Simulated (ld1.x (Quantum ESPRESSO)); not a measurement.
# Sr: generating and testing an ultrasoft potential

Do these settings give a usable potential? It is generated, then checked for transferability, scattering, ghosts and hardness.

The numbers are computed with ld1.x (Quantum ESPRESSO) 7.5 (PBE, scalar-relativistic, spin-unpolarised reference atom).

## 1. The design

Typed settings, in words:

* element: strontium (Sr, Z = 38)
* type: ultrasoft
* frozen core: [Ar] 3d10
* valence charge: 10
* reference configuration: 4s2 4p6 4d0 5s2 5p0
* partial waves: 4s (bound): rcut 2.20, rcutus 2.55 bohr; 5s (bound): rcut 2.20, rcutus 2.55 bohr; 4p (bound): rcut 2.30, rcutus 2.45 bohr; 5p (bound, empty): rcut 2.30, rcutus 2.45 bohr; 4d (bound, empty): rcut 2.25, rcutus 3.15 bohr; 4d channel at 3.65 Ry: rcut 2.25, rcutus 3.15 bohr; 4f channel at 0.15 Ry: rcut 3.10, rcutus 3.35 bohr
* local potential: all-electron potential smoothed inside 2.80 bohr (lloc = -1)
* core correction: a·sin(br)/r model core inside 1.30 bohr
* augmentation charge: PSQ, inside the norm-conserving radii

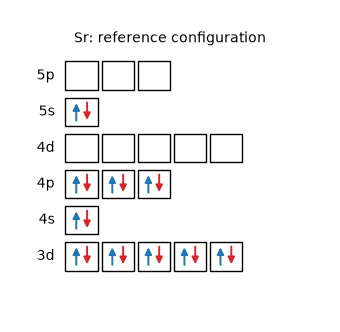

The outer shells as boxes. The arrows follow Hund's rule for the drawing; the calculation itself is spin-unpolarised.

An earlier all-electron run gives the scale for the radii.

All-electron outer shells of the reference configuration (PBE, scalar-relativistic, ld1.x):

| shell | level (eV) | outermost node (bohr) | outermost maximum (bohr) |
| --- | --- | --- | --- |
| 3p | -256.15 | 0.19 | 0.43 |
| 3d | -128.02 | – | 0.38 |
| 4s | -40.90 | 0.59 | 1.19 |
| 4p | -22.82 | 0.61 | 1.33 |
| 5s | -3.53 | 1.65 | 3.72 |
| 5p | -1.28 | 1.96 | 4.83 |
| 4d | -1.28 | 0.65 | 2.12 |

## 2. Generating the potential

The input, Sr.in:

```
 &input
   title='Sr', zed=38., rel=1, dft='PBE', iswitch=3,
   config='[Kr] 4d0 4f-2 5s2 5p0',
   nld=4, rlderiv=3.65, eminld=-5.0, emaxld=5.0, deld=0.02
 /
 &inputp
   pseudotype=3, tm=.true., lloc=-1, rcloc=2.80,
   nlcc=.true., rcore=1.30,
   which_augfun='PSQ', rmatch_augfun_nc=.true.,
   file_pseudopw='Sr.UPF', file_wfcaegen='ae.wfc', file_wfcncgen='nc.wfc', file_beta='beta', file_chi='chi', file_wfcusgen='us.wfc'
 /
7
4S  1  0   2.00   0.00  2.20  2.55  0.0
5S  2  0   2.00   0.00  2.20  2.55  0.0
4P  2  1   6.00   0.00  2.30  2.45  0.0
5P  3  1   0.00   0.00  2.30  2.45  0.0
4D  3  2   0.00   0.00  2.25  3.15  0.0
4D  3  2   0.00   3.65  2.25  3.15  0.0
4F  4  3  -2.00   0.15  3.10  3.35  0.0
 &test
   configts(1)='4s2 4p6 4d0 5s2 5p0'
 /
```

Launch:

```console
$ ld1.x < Sr.in > Sr.out
```

Output in Sr.out (without the banner and most projector matrices):

```text
     Program LD1 v.7.5

     !!!!!!!!!!!!!!!!!!! WARNING !!!!!!!!!!!!!!!!!!!!!!!
     Message from routine ld1_readin:
     US requires at least two energies per channel 4F
     !!!!!!!!!!!!!!!!!!!!!!!!!!!!!!!!!!!!!!!!!!!!!!!!!!!
     --------------------------- All-electron run ----------------------------

     Sr
     scalar relativistic calculation

     atomic number is 38.00
     dft =PBE   lsd =0 sic =0 latt =0  beta=0.20 tr2=1.0E-14
     Exchange-correlation= PBE
                           (   1   4   3   4   0   0   0)
     mesh =1221 r(mesh) = 100.72700 a.u. xmin = -7.00 dx = 0.01250
     1 Ry =  13.60569312 eV, c = 137.03599908

     n l     nl                  e(Ry)          e(Ha)          e(eV)
     1 0     1S 1( 2.00)     -1171.3786      -585.6893    -15937.4181
     2 0     2S 1( 2.00)      -158.6122       -79.3061     -2158.0285
     2 1     2P 1( 6.00)      -140.9331       -70.4665     -1917.4921
     3 0     3S 1( 2.00)       -24.5324       -12.2662      -333.7798
     3 1     3P 1( 6.00)       -18.8270        -9.4135      -256.1538
     4 0     4S 1( 2.00)        -3.0061        -1.5030       -40.9001
     4 1     4P 1( 6.00)        -1.6774        -0.8387       -22.8219
     3 2     3D 1(10.00)        -9.4090        -4.7045      -128.0157
     4 2     4D 1( 0.00)        -0.0942        -0.0471        -1.2814
     5 0     5S 1( 2.00)        -0.2592        -0.1296        -3.5260
     5 1     5P 1( 0.00)        -0.0944        -0.0472        -1.2843

     final scf error:  6.2E-15 reached in  32 iterations

     Etot =   -6358.990249 Ry,   -3179.495124 Ha,  -86518.469900 eV

     Ekin =    6521.055645 Ry,    3260.527822 Ha,   88723.481941 eV
     Encl =  -15314.343636 Ry,   -7657.171818 Ha, -208362.259894 eV
     Eh   =    2644.142363 Ry,    1322.071181 Ha,   35975.389561 eV
     Exc  =    -209.844620 Ry,    -104.922310 Ha,   -2855.081508 eV

     normalization and overlap integrals

     s(1S/1S) =  1.000000  <r> =   0.0392  <r2> =    0.0021  r(max) =   0.0257
     s(2S/2S) =  1.000000  <r> =   0.1725  <r2> =    0.0351  r(max) =   0.1459
     s(2P/2P) =  1.000000  <r> =   0.1504  <r2> =    0.0277  r(max) =   0.1165
     s(3S/3S) =  1.000000  <r> =   0.4920  <r2> =    0.2779  r(max) =   0.4382
     s(3P/3P) =  1.000000  <r> =   0.4985  <r2> =    0.2901  r(max) =   0.4328
     s(4S/4S) =  1.000000  <r> =   1.3570  <r2> =    2.0936  r(max) =   1.1911
     s(4P/4P) =  1.000000  <r> =   1.5674  <r2> =    2.8342  r(max) =   1.3330
     s(3D/3D) =  1.000000  <r> =   0.4983  <r2> =    0.3028  r(max) =   0.3772
     s(4D/4D) =  1.000000  <r> =   3.5366  <r2> =   16.3130  r(max) =   2.1168
     s(5S/5S) =  1.000000  <r> =   4.3329  <r2> =   21.4037  r(max) =   3.7151
     s(5P/5P) =  1.000000  <r> =   5.9219  <r2> =   40.4549  r(max) =   4.8303

     ------------------------ End of All-electron run ------------------------

     --------------------- Generating US pseudopotential ---------------------

      Generating local potential from pseudized AE potential:
      Matching radius rcloc =   2.8000

      Local pseudo, rcloc= 2.822 Estimated cut-off energy=     3.11 Ry

      Computing core charge for nlcc:

       r > 1.30 : true rho core
       r < 1.30 : rho core = a sin(br)/r    a=   1.16  b=   2.17

      Integrated core pseudo-charge :   0.82
      Wfc-us  4S rcutus= 2.553  Estimated cut-off energy=     8.68 Ry
      Wfc-us  5S rcutus= 2.553  Estimated cut-off energy=    17.82 Ry
      Wfc-us  4P rcutus= 2.429  Estimated cut-off energy=    14.29 Ry
      Wfc-us  5P rcutus= 2.429  Estimated cut-off energy=    26.27 Ry
      Wfc-us  4D rcutus= 3.119  Estimated cut-off energy=    11.60 Ry
      Wfc-us  4D rcutus= 3.119  Estimated cut-off energy=    14.09 Ry
      Wfc-us  4F rcutus= 3.362  Estimated cut-off energy=    12.46 Ry

     Q pseudized with Bessel functions
     Expected ecutrho=      94.6737 due to l1=  2   l2=  3

     ------------------- End of pseudopotential generation -------------------

     [... the all-electron block is printed once more ...]


     Computing logarithmic derivative in   3.64619
     Computing logarithmic derivative in   3.64619
     Computing the partial wave expansion
     R is outside the sphere for l=    0 j= 0.00
     R is outside the sphere for l=    0 j= 0.00
     R is outside the sphere for l=    1 j= 0.00
     R is outside the sphere for l=    1 j= 0.00
     R is outside the sphere for l=    2 j= 0.00
     R is outside the sphere for l=    2 j= 0.00
     R is outside the sphere for l=    3 j= 0.00

     ---------------------- Testing the pseudopotential ----------------------

     Sr
     scalar relativistic calculation

     atomic number is 38.00   valence charge is 10.00
     dft =PBE   lsd =0 sic =0 latt =0  beta=0.20 tr2=1.0E-14
     mesh =1221 r(mesh) = 100.72700 xmin = -7.00 dx = 0.01250

     n l     nl             e AE (Ry)        e PS (Ry)    De AE-PS (Ry)
     1 0     4S   1( 2.00)       -3.00610       -3.00616        0.00007
     2 1     4P   1( 6.00)       -1.67738       -1.67744        0.00006
     3 2     4D   1( 0.00)       -0.09418       -0.09420        0.00002
     2 0     5S   1( 2.00)       -0.25916       -0.25917        0.00001
     3 1     5P   1( 0.00)       -0.09440       -0.09440        0.00000

     eps = 2.8E-15  iter =  8

     Etot =   -6358.990249 Ry,   -3179.495124 Ha,  -86518.469900 eV
     Etotps =   -62.878767 Ry,     -31.439383 Ha,    -855.509203 eV

     Ekin =      16.831142 Ry,       8.415571 Ha,     228.999357 eV
     Encl =    -111.261542 Ry,     -55.630771 Ha,   -1513.790400 eV
     Ehrt =      47.800419 Ry,      23.900210 Ha,     650.357836 eV
     Ecxc =      -9.622322 Ry,      -4.811161 Ha,    -130.918363 eV
     (Ecc =      -0.647182 Ry,      -0.323591 Ha,      -8.805362 eV)
     Epseu=      -6.626464 Ry,      -3.313232 Ha,     -90.157632 eV

     ---------------------- End of pseudopotential test ----------------------
```

It took 2.2 s on 1 thread of Neoverse-V1, shared host. This counts the later configuration tests of the new file too.

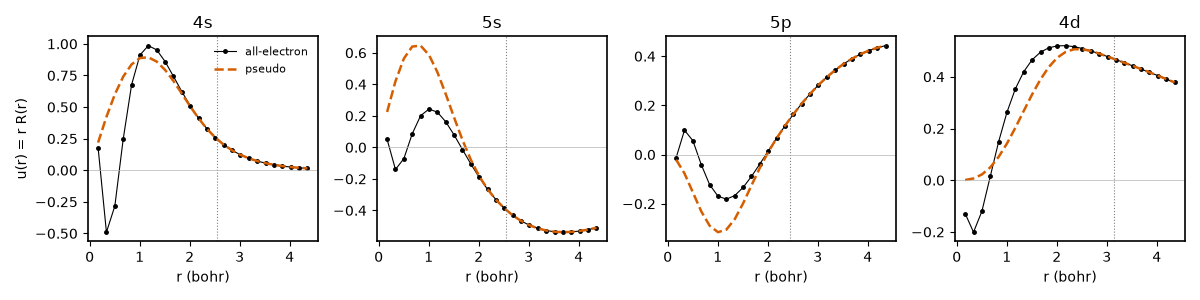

Bound waves of the atom and their pseudo partners (4s, 5s, 5p, 4d), with the matching radii dotted. The curves join 26 sampled radii, too few to resolve the innermost nodes.

(Part 1 of 2 ends here.)
